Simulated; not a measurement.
# The perfect armchair graphene nanoribbon (N = 16, H edges), part 4 of 4

Wanted: the relaxed geometry and the bands of the armchair graphene nanoribbon (N = 16, H edges).

DFT PBE, plane waves, PAW; relaxation of a wire's period (the session's first sound run).

So far, band gap (eV): step 3 (the perfect wire, PBE) 0.708; step 5 (PBEsol PBE, k-mesh 1×1×15) 0.709; step 6 (r2SCAN PBE, cutoff 500 eV, k-mesh 1×1×15) 0.755; step 8 (relaxing the atoms, period over the relaxed period 0.97, k-mesh …, PBE) 0.640; step 9 (relaxing the atoms, period over the relaxed period 1.06, k-mesh …, PBE) 0.0326.

## (10) A repeat with changed settings

This step: DFT LDA, plane waves, PAW; bands of a perfect wire at the PBE geometry; changed: kpoints.mp_grid.grid = [1, 1, 1], scf.max_iter = 50.

The input of the band run (LDA) is made doubtful on purpose.

input.yaml

```yaml
crystal:
  lattice:
    - [27.3, 0.0, 0.0]
    - [0.0, 7.0, 0.0]
    - [0.0, 0.0, 4.2839042212]
  atoms:
    - { symbol: C, position: [0.162290493, 0.5, 0.006822987] }
    - { symbol: C, position: [0.251519008, 0.5, 0.999833617] }
    - { symbol: C, position: [0.341994555, 0.5, 0.999769322] }
    - { symbol: C, position: [0.432282866, 0.5, 0.000412201] }
    - { symbol: C, position: [0.522546229, 0.5, 0.999954118] }
    - { symbol: C, position: [0.612928489, 0.5, 1.353e-06] }
    - { symbol: C, position: [0.703129, 0.5, 0.000720407] }
    - { symbol: C, position: [0.793550327, 0.5, 0.998915539] }
    - { symbol: C, position: [0.162290493, 0.5, 0.326510346] }
    - { symbol: C, position: [0.251519008, 0.5, 0.333499716] }
    - { symbol: C, position: [0.341994555, 0.5, 0.333564011] }
    - { symbol: C, position: [0.432282866, 0.5, 0.332921132] }
    - { symbol: C, position: [0.522546229, 0.5, 0.333379216] }
    - { symbol: C, position: [0.612928489, 0.5, 0.333331981] }
    - { symbol: C, position: [0.703129, 0.5, 0.332612927] }
    - { symbol: C, position: [0.793550327, 0.5, 0.334417795] }
    - { symbol: H, position: [0.872779169, 0.5, 0.386529315] }
    - { symbol: H, position: [0.127220831, 0.5, 0.446804018] }
    - { symbol: C, position: [0.206449673, 0.5, 0.498915539] }
    - { symbol: C, position: [0.296871, 0.5, 0.500720407] }
    - { symbol: C, position: [0.387071511, 0.5, 0.500001353] }
    - { symbol: C, position: [0.477453771, 0.5, 0.499954118] }
    - { symbol: C, position: [0.567717134, 0.5, 0.500412201] }
    - { symbol: C, position: [0.658005445, 0.5, 0.499769322] }
    - { symbol: C, position: [0.748480992, 0.5, 0.499833617] }
    - { symbol: C, position: [0.837709507, 0.5, 0.506822987] }
    - { symbol: C, position: [0.206449673, 0.5, 0.834417795] }
    - { symbol: C, position: [0.296871, 0.5, 0.832612927] }
    - { symbol: C, position: [0.387071511, 0.5, 0.833331981] }
    - { symbol: C, position: [0.477453771, 0.5, 0.833379216] }
    - { symbol: C, position: [0.567717134, 0.5, 0.832921132] }
    - { symbol: C, position: [0.658005445, 0.5, 0.833564011] }
    - { symbol: C, position: [0.748480992, 0.5, 0.833499716] }
    - { symbol: C, position: [0.837709507, 0.5, 0.826510346] }
    - { symbol: H, position: [0.127220831, 0.5, 0.886529315] }
    - { symbol: H, position: [0.872779169, 0.5, 0.946804018] }
kpoints:
  mp_grid: { grid: [1, 1, 1] }
  band_path: { path: ["Γ", Z], npoints: 50 }
scf:
  occupations: { method: fermi_dirac, width: 0.05 }
  max_iter: 50
hamiltonian:
  xc: lda
```

Started as:

```
dft run input.yaml --threads 4 --pin off --max-ram 16384MiB --backend cpu --events-out ev --progress --plain --runs-dir out
```

Numbers of over 12 decimals in the logs are rounded to 6 here.

What it wrote:

```text
[...]
Crystal: 36 atoms, lattice volume = 818.654 Å³
Basis set: ecut = 420 eV, 16019 PW (Γ)
Bands: 102, of which v1, the nominal top of the filled ones, is band 66 counted from 1 (65 counted from 0)
Symmetry: 8 space group operations
[...]
k-points: 1
[...]
SCF iter   1: F=—  HF=-7823.097538 eV  |F-HF|=—  |Δ(HF+E_count)|=         —  Δρ=8.18e-3  dr2=6.73e-1  ethr=1.77e-3  ⟨swp⟩=10.0  Hψ=589  notcnv=0  defer=18
[...]
SCF iter  12: F=-7822.966411 eV  HF=-7822.966411 eV  |F-HF|=5.34e-8  |Δ(HF+E_count)|=   5.29e-9  Δρ=1.72e-6  dr2=7.07e-8  ethr=7.58e-11  ⟨swp⟩=23.0  Hψ=649  notcnv=0
SCF 1 converged in 12 iterations: F = -7822.966411 eV  dr2 = 7.07e-8
[...]
SCF converged after 12 iterations
Free energy (F): -7822.966411 eV
[...]
Internal energy: -7822.964890 eV  (E = F + TS)
E sigma→0 (E₀):  -7822.965651 eV
Entropy (-TS):   -0.001520 eV (-0.042 meV/atom)
Fermi energy:    -0.359130 eV
[...]
--- Band table (eV) ---
  k-point 0: bands = [... 62 lower, -1.6463, -1.4780, -0.8138, -0.7165, 0.0026, 0.0725, 0.6349, 0.9504, ... 32 higher]
```

Elapsed: 60 s, on 4 threads of Intel Xeon Platinum 8259CL at 2.50GHz (Skylake/Cascade Lake), shared host; peak memory 3.1 GiB.

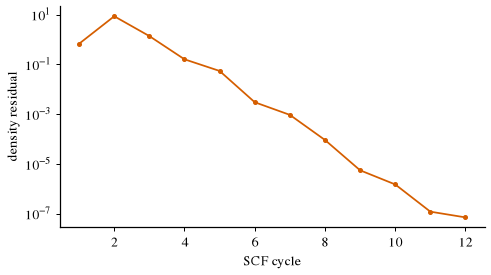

Residual by cycle in this run.

The run finished. A setting was moved off its sound value on purpose, so it serves as a test and not as the result.

The fault put into the input: one k-point for a small cell (kpoints.mp_grid.grid = [1, 1, 1]).

## (11) A repeat with changed settings

This step: DFT LDA, plane waves, PAW; bands of a perfect wire at the PBE geometry; changed: accuracy = "yes please", scf.max_iter = 100.

The input of the band run (LDA) is made doubtful on purpose.

Changes to input.yaml since step 10:

```diff
@@ -43,3 +43,3 @@
 kpoints:
-  mp_grid: { grid: [1, 1, 1] }
+  mp_grid: { grid: [1, 1, 15] }
   band_path: { path: ["Γ", Z], npoints: 50 }
@@ -47,4 +47,5 @@
   occupations: { method: fermi_dirac, width: 0.05 }
-  max_iter: 50
+  max_iter: 100
 hamiltonian:
   xc: lda
+accuracy: "yes please"
```

What it wrote:

```text
Error: YAML parse error: error: line 51 column 1: unknown variant `yes please`, expected one of low, medium, high
  --> <input>:51:1
   |
49 | hamiltonian:
50 |   xc: lda
51 | accuracy: "yes please"
   | ^ unknown variant `yes please`, expected one of low, medium, high
```

It took 0.04 s on 4 threads; peak memory 0.031 GiB.

The program refused the input before any cycle.

The program's message: “Error: YAML parse error: error: line 51 column 1: unknown variant `yes please`, expected one of low, medium, high”

The change that led to it: accuracy = "yes please".

## (12) Results

| Property | Result |
| --- | --- |
| cell length, PBE | 4.284 Å |
| gap, PBE | 0.708 eV |
| gap, LDA | 0.707 eV |
| gap, PBEsol | 0.709 eV |
| gap, r2SCAN | 0.755 eV |
| gap, period scaled by 0.97 | 0.640 eV |
| gap, period scaled by 1.06 | 0.0326 eV |

Under PBE the cell's length is 4.28 Å, and a gap of 0.71 eV makes it a semiconductor. At the relaxed period the wire is gapped under every functional, from 0.71 eV (LDA) to 0.75 eV (r2SCAN). Weak screening in one dimension makes quasiparticle gaps larger than the semilocal gaps, as a rule. Strain matters: under PBE the gap goes from 0.71 eV to 0.640 eV at 0.97 times the period and 0.0326 eV at 1.06 times the period. Where the gap is under about 0.35 eV, the smearing of 0.05 eV partly fills the band edges in the SCF.

[Logs are printed without paths, hosts, clocks, repeated set-up lines and the standing remarks that a program may print on its own settings, such as how far it seeks lower states.]

[Hosts, paths, dates, database ids (printed as entryN), source tags and the programs' standing remarks are cut or masked in the printed files.]
